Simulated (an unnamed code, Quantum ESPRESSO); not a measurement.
# 1T-SnS2, 1 layer, rectangular cell: the upper vacuum level over the valence top of the mesh at a withheld member of a series

Method. Quantum ESPRESSO 7.5, PBE, GBRV ultrasoft. Cell and atoms are first relaxed; each strained cell is then held, the other axis too, and the atoms relax in it. A periodic run with 15 Å of vacuum in the starting cell gives the vacuum levels, and bands follow along a path. The series steps strain along the first axis.

```
strain along the first axis  upper vacuum level over the valence top of the mesh (eV)
                       -4 %                                                     6.485
                       -3 %                                                     6.568
                       -2 %                                                     6.645
                       -1 %                                                     6.716
                        0 %                                                     6.781
                        2 %                                                     6.876
                        3 %                                                     6.888
                        4 %                                                     6.899
```

To predict: What is the upper vacuum level over the valence top of the mesh at 1 %?

By hand: The rows at 0 % and 2 % give a slope of (6.876 − (6.781))/(2 − (0)) = 0.0475, so a straight line gives 6.829 eV. A parabola through these and the row at -1 % gives 6.834 eV.

**The withheld run.** 6.842 eV. The line misses by −0.013 and the parabola by −0.008 eV.

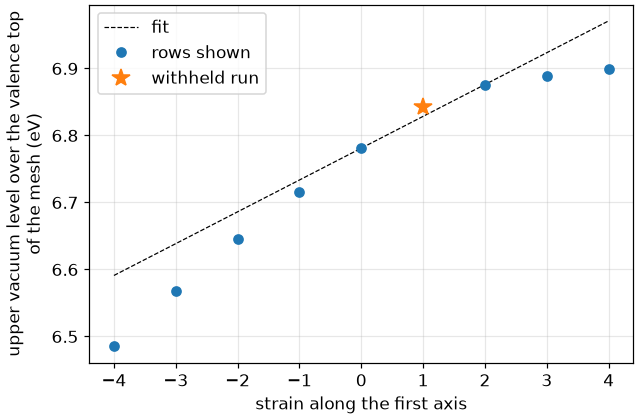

The rows shown, the fit and the withheld run.

Caveats: Semilocal gaps are too small; the 1×1 cell can't ripple over many cells under compression as a free sheet would. No spin-orbit coupling.

Measured cost of this study's runs, whether or not they are used above (PBE, SnS2, 6 atoms), all on 4 MPI ranks of Arm Neoverse V1, shared host:

| program | run | k-mesh | cutoff | runs | wall time |
| --- | --- | --- | --- | --- | --- |
| Quantum ESPRESSO's pw.x | relaxation of atoms | 8×4×1 | 50 Ry | 9 | 61 s to 6.6 min each |
| Quantum ESPRESSO's pw.x | SCF | 8×4×1 | 40 Ry | 9 | 46 to 54 s each |
| Quantum ESPRESSO's pp.x | post-processing | – | – | 9 | 1.2 s each |
| Quantum ESPRESSO's pw.x | bands at fixed density | – | 40 Ry | 9 | 1.8 to 1.9 min each |

Each time is that of one step. Some steps read the files of earlier runs, which need not all be listed here.

[Logs are printed without paths, hosts, clocks, repeated set-up lines and the standing remarks that a program may print on its own settings, such as how far it seeks lower states.]
